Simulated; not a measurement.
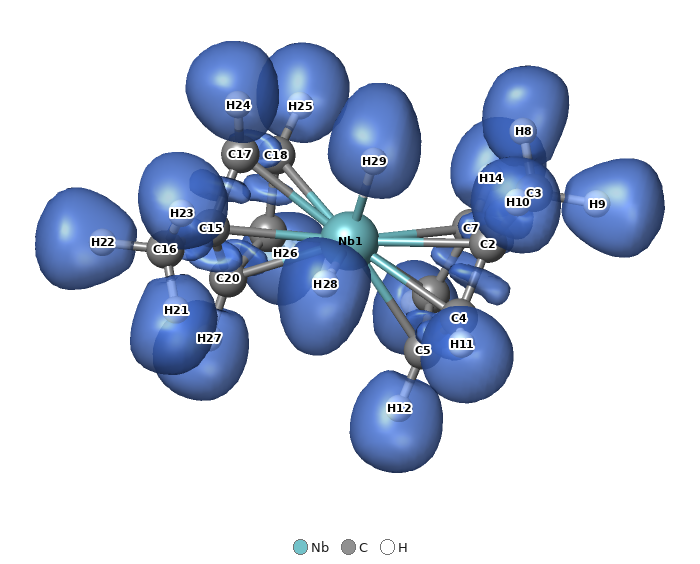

*C12H16Nb (Nb(C5H4Me)2H2) (charge −1). Isosurface of the ELF at 0.85 (blue), seen from one side. Only the valence region is drawn (cores and ρ < 0.01 e/Å³ removed).*

Geometry: PBE-D4/def2-SVP; core potentials replace the inner electrons of Nb; the highest occupied orbital lies above zero, a sign that basis and functional describe the outermost electron poorly.

Level of theory: RKS PBE0-D4/def2-TZVP.

| atom | x (Å) | y (Å) | z (Å) |
| --- | --- | --- | --- |
| Nb | -0.0962 | -0.0305 | -0.0008 |
| C | 0.3688 | -0.3267 | 2.3852 |
| C | 1.6571 | -0.7663 | 3.0173 |
| C | -0.0536 | 1.0182 | 2.1953 |
| C | -1.3790 | 1.0351 | 1.6380 |
| C | -1.7850 | -0.3521 | 1.4924 |
| C | -0.6924 | -1.1956 | 1.9471 |
| H | 2.0036 | -1.7259 | 2.5855 |
| H | 1.5419 | -0.9032 | 4.1190 |
| H | 2.4591 | -0.0202 | 2.8469 |
| H | 0.5630 | 1.9010 | 2.4044 |
| H | -1.9897 | 1.9260 | 1.4532 |
| H | -2.7758 | -0.7008 | 1.1785 |
| H | -0.6969 | -2.2877 | 2.0464 |
| C | 0.1505 | 0.4929 | -2.3807 |
| C | 0.9539 | 1.6026 | -2.9938 |
| C | 0.5857 | -0.8476 | -2.1889 |
| C | -0.4932 | -1.6349 | -1.6560 |
| C | -1.6318 | -0.7424 | -1.5240 |
| C | -1.2250 | 0.5814 | -1.9645 |
| H | 0.6710 | 2.5826 | -2.5613 |
| H | 0.7989 | 1.6530 | -4.0981 |
| H | 2.0373 | 1.4604 | -2.8062 |
| H | 1.6042 | -1.2066 | -2.3813 |
| H | -0.4758 | -2.7160 | -1.4780 |
| H | -2.6460 | -1.0358 | -1.2288 |
| H | -1.8614 | 1.4683 | -2.0693 |
| H | 0.8493 | 1.4957 | -0.1470 |
| H | 1.5573 | -0.7251 | 0.1692 |

Identify the bonds, lone pairs and shells in this picture.

Answer. At this value the surface marks out twelve regions between bonded C–C atoms (shared pairs) and 16 regions around hydrogen nuclei. Along the contacts the grid gives the following. C–C (1.42 Å): the ELF peaks at about 0.95 between the atoms; localised, covalent bonding. C–Nb (2.28 Å): the ELF peaks at about 0.75 in the valence shell of C, 0.7 Å from its nucleus, and is about 0.25 at the midpoint.

The PBE0-D4/def2-TZVP single point behind this (29 atoms in its input) took 4.2 s on one NVIDIA H100 GPU, with 2 threads of AMD EPYC 7R13. The command was `dft run in.yaml --threads 2 --pin off --events-out ev --progress --plain --max-ram 22528MiB --backend cuda --devices 0, --max-vram 18GiB`. The host and GPU were shared, so the time is rough. The program was a development build.
